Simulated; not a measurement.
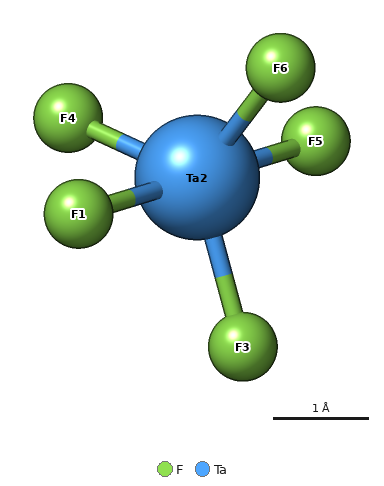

**Figure 1.** The structure as given in the input (ball-and-stick view, seen at a tilt; atoms are numbered from 1 in the order of the input). Sticks mark near contacts. Bond lengths as drawn: F–Ta 1.85 to 1.88 Å.

# Energy and gradient calculation of TaF$_{5}$

TaF$_{5}$, SMILES F[Ta](F)(F)(F)F, computed with MP2/ANO-RCC-MB, RHF, sfX2C.

The geometry comes from this level: PBE0-D4/def2-TZVP. Figures and captions count atoms from 1; the log counts them from 0 in places.

**What the program printed**
```
Functional definition: HF
  name "HF"
  exchange = exact_x
  correlation = 0
992 factors; integrals over basis functions are off by at most 7.9e-5 eV
mean field evaluation 1: about -438081.5776 eV, gradient 4.5e1 eV
mean field evaluation 2: about -438081.6233 eV, gradient 4.6e1 eV
mean field evaluation 4: about -438089.7131 eV, gradient 1.2e0 eV
mean field evaluation 8: about -438089.7158 eV, gradient 1.2e-3 eV
mean field -438089.71579537 eV, -16099.5001076052 hartree, gradient 2.3e-6 eV, S^2 0.000000; 0 other end points of the search recorded, 0 dependent functions left out
reference -438089.71579537 eV, -16099.5001076052 hartree; 59, 59 occupied and 9, 9 virtual orbitals, 992 factors
second order -6.81740776 eV of doubles, -0.00000000 eV of singles
the calculation of the forces begins
Total energy: -438096.53320313 eV, -16099.7506427193 hartree
Relativity: scalar
Atom 0 at    -1.030170    -1.289830     0.890600 Å, force    -0.940512    -1.178165     0.813301 eV/Å
Atom 1 at     0.000080    -0.000050     0.000020 Å, force    -0.000661     0.000548     0.000029 eV/Å
Atom 2 at     1.542230    -0.861760     0.535750 Å, force     1.812659    -1.012804     0.629787 eV/Å
Atom 3 at    -0.806180    -0.458120    -1.596180 Å, force    -0.947551    -0.538708    -1.876447 eV/Å
Atom 4 at     1.030090     1.290020    -0.890420 Å, force     0.940995     1.177853    -0.813193 eV/Å
Atom 5 at    -0.736030     1.319740     1.060250 Å, force    -0.864929     1.551276     1.246523 eV/Å
Dipole moment:     0.000162    -0.000127     0.000003 e Å
```

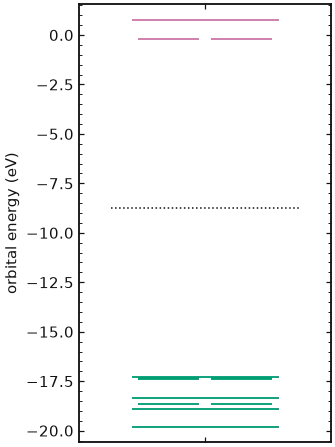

**Figure 2.** Orbital energies near the frontier (SCF reference); the dotted line parts filled from empty levels, and levels within 0.02 eV of each other stand side by side. Highest filled −17.30 eV, lowest empty −0.21 eV, 17.09 eV apart.

This output came from the following input.

**The input**
```yaml
crystal:
  periodic: [false, false, false]
  atoms:
    - symbol: F
      position_ang: [-1.030170, -1.289830, 0.890600]
    - symbol: Ta
      position_ang: [0.000080, -0.000050, 0.000020]
    - symbol: F
      position_ang: [1.542230, -0.861760, 0.535750]
    - symbol: F
      position_ang: [-0.806180, -0.458120, -1.596180]
    - symbol: F
      position_ang: [1.030090, 1.290020, -0.890420]
    - symbol: F
      position_ang: [-0.736030, 1.319740, 1.060250]
basis:
  gaussian: {orbitals: ANO-RCC-MB.json}
hamiltonian: {pseudopotentials: {relativity: scalar}}
correlation: {method: mp2, electrons: all}
output: {forces: true, orbitals: {seedname: orbitals}}
```

Run as:
```bash
dft run in.yaml --threads 1 --pin off --max-ram 3480MiB --events-out events.jsonl --progress --plain --runs-dir runs
```

**Summary**

```csv
quantity,value
outcome,converged
total energy,−16099.750643 hartree
SCF energy,−16099.500108 hartree
MP2 energy,−16099.750643 hartree
correlation energy,−0.250535 hartree
basis functions,68
largest force,2.170 eV/Å
SCF solution under orbital rotations,stable
HOMO of the SCF reference,−17.30 eV
LUMO of the SCF reference,−0.21 eV
hardware,"1 thread of Arm Neoverse V2, 112 GiB of memory available, shared host"
wall time,35 s
peak memory,0.27 GiB
```
